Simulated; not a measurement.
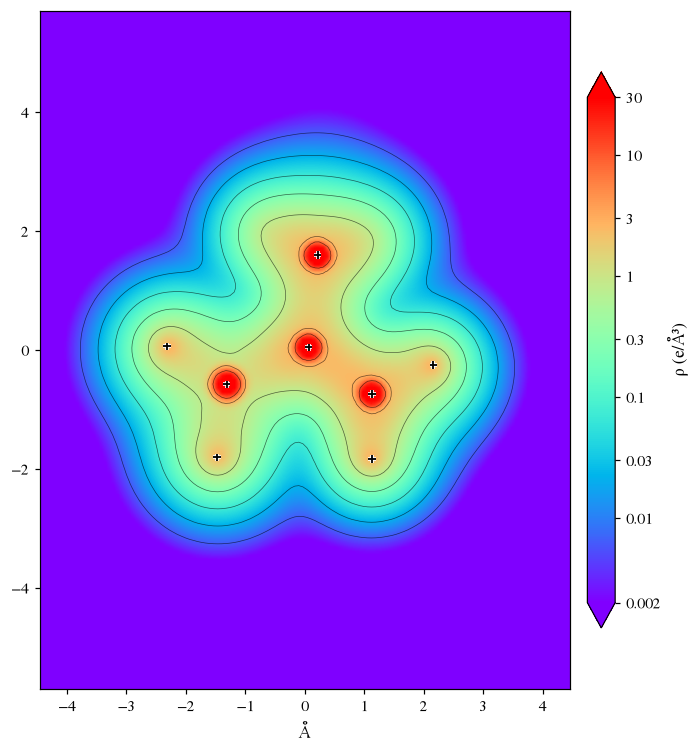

The electron density on a plane through atoms (crosses mark nuclei in the plane).

All numbers below come from an electronic-structure code, SCF PBE0, Gaussian basis.

Candidates:
A. C₃H₉BSi (SMILES BC(=C)C[SiH3])
B. CH₇Ge₃N (SMILES N#[C][GeH]([GeH3])[GeH3])
C. C₃H₅Al (SMILES [CH3][Al]1[CH]=[CH]1)

Question: Which system is this?

Answer: Candidate A: C₃H₉BSi on the plane of atoms C2, B1 and H7, which holds B, C and H. C–C (1.33 Å): the density is about 2.4 e/Å³ at the midpoint. C–B (1.51 Å): the density is about 1.6 e/Å³ at the midpoint.

Time and hardware: 3 timed runs behind this (inputs of 9 to 14 atoms) took 2.1 to 12 s of wall time each, on one thread of Arm Neoverse V1 or Arm Neoverse V2. The hosts were shared with other jobs. The program was a development build.
